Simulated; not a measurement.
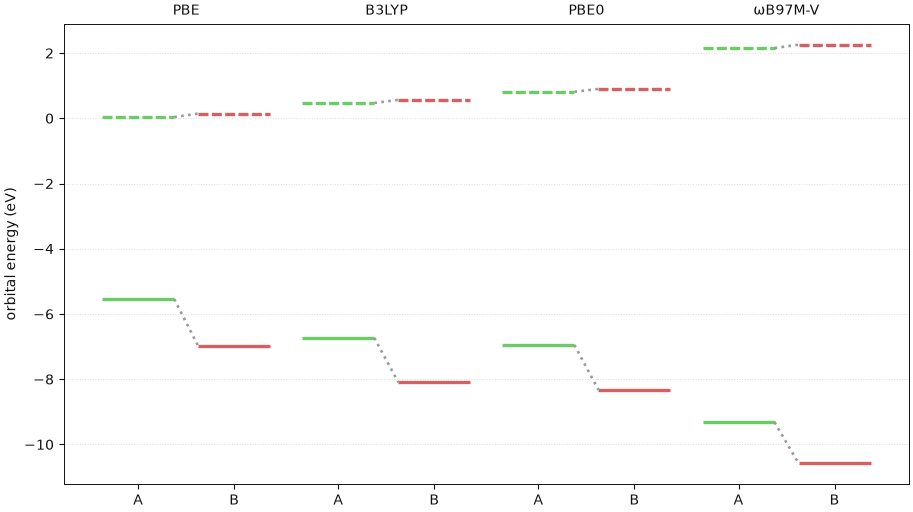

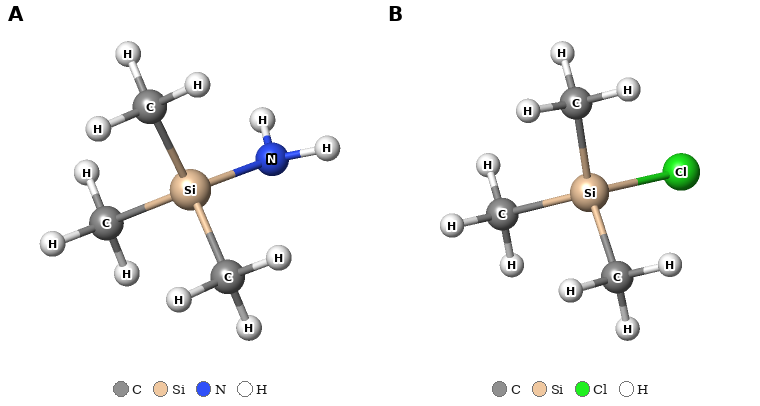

One change: A, C₃H₁₁NSi (SMILES C[Si](C)(C)N), becomes B, C₃H₉ClSi (SMILES C[Si](C)(C)Cl). NH₂ on Si is replaced by Cl. HOMO (solid) and LUMO (dashed) computed in def2-TZVPP at PBE0-D4/def2-TZVP geometries, both minima by their frequencies, gas phase. Empty levels above zero depend strongly on the basis.

Question: What does the change do to HOMO and LUMO?

Answer: PBE: the HOMO falls by 1.44 eV, the LUMO rises by 0.11 eV, and the separation goes from 5.58 to 7.13 eV. B3LYP: the HOMO falls by 1.37 eV, the LUMO rises by 0.10 eV, and the separation goes from 7.20 to 8.67 eV. PBE0: the HOMO falls by 1.38 eV, the LUMO rises by 0.09 eV, and the separation goes from 7.76 to 9.23 eV. ωB97M-V: the HOMO falls by 1.26 eV, the LUMO rises by 0.10 eV, and the separation goes from 11.47 to 12.84 eV.

Question: Do the functionals agree on the effect?

Answer: They agree on the direction for both levels; the HOMO shift lies between −1.44 and −1.26 eV and the LUMO shift between 0.09 and 0.11 eV, while the separations themselves differ by up to 5.9 eV between functionals.
